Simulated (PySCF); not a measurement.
# C6H14OSi (SMILES CC(C)[C@H]1CCO[SiH2]1): what the fields show

```xyz
22

C    -2.0677   -0.5270   -0.9316
C    -1.0649   -0.5054    0.2191
C    -1.7302    0.0664    1.4718
C     0.1739    0.2994   -0.1735
C     1.2569    0.3256    0.9119
C     2.5724    0.6934    0.2278
O     2.6431    0.0518   -1.0254
Si    1.1912   -0.3449   -1.6609
H    -2.4012    0.4830   -1.1606
H    -1.6146   -0.9478   -1.8261
H    -2.9390   -1.1233   -0.6690
H    -0.7574   -1.5363    0.4305
H    -1.9976    1.1097    1.3127
H    -1.0654    0.0074    2.3299
H    -2.6374   -0.4866    1.7076
H    -0.1440    1.3300   -0.3686
H     1.3539   -0.6741    1.3418
H     1.0404    1.0302    1.7154
H     2.6325    1.7760    0.0662
H     3.4415    0.3819    0.8140
H     1.1434   -1.7926   -1.8406
H     0.9600    0.4025   -2.8931
```

Geometry: GFN2-xTB.

All numbers below come from PBE0/pcSseg-1, SCF density, gas phase, non-relativistic in PySCF.

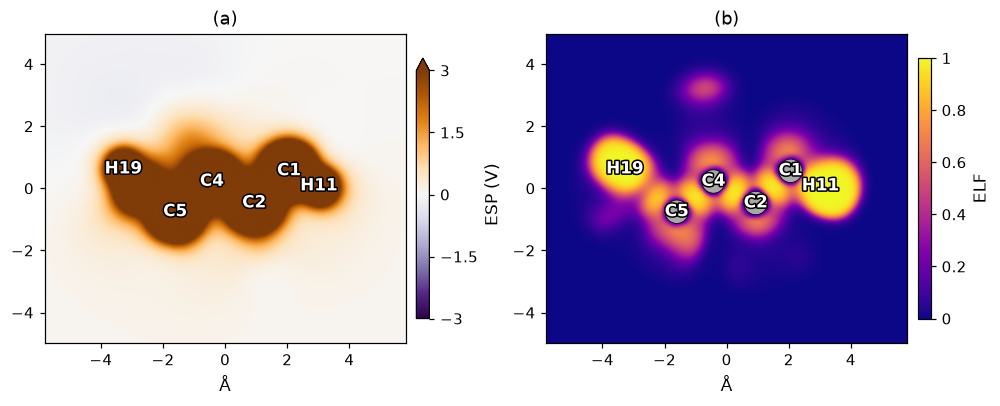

Figure 1. (a) electrostatic potential; (b) ELF on the plane of atoms C2, C1 and H11. Grey discs cover the atomic cores in the ELF map.

Question: Describe what can be read from this map.

Answer:
- The section cuts through C and H sites.
- C–C (1.53 Å): the ELF peaks at about 0.95 between the atoms: a covalent bond.
- C–H (1.09 Å): the ELF climbs to about 1 towards the hydrogen, as it does in any bond to H; an ordinary covalent bond to hydrogen.
- The potential has no marked negative region in this plane.

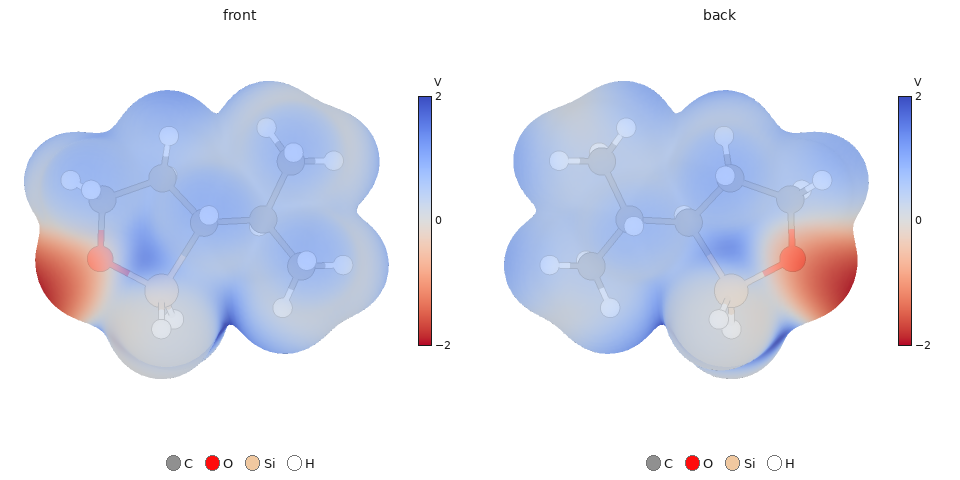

Figure 2. The electrostatic potential painted on the density surface at 0.004 e/bohr³, seen from the front and from behind; red is negative and blue positive.

Question: Which sites attract a positive test charge, and which a negative one?

Answer: A positive charge is drawn to the negative regions and a negative charge to the positive ones. The most negative region (about −1.8 V) lies over O7, the most positive (about +1.9 V) over Si8. O7 is a likely acceptor of a hydrogen bond.

Question: How polar is the molecule by this calculation?

Answer: Its dipole moment is 1.83 D.

Run time: the PBE0/pcSseg-1 NMR shielding run behind this (22 atoms in its input) took 1.7 min of wall time on one thread of Arm Neoverse N1, with a peak memory of 0.92 GiB. The host was shared with other jobs, which can slow a run.
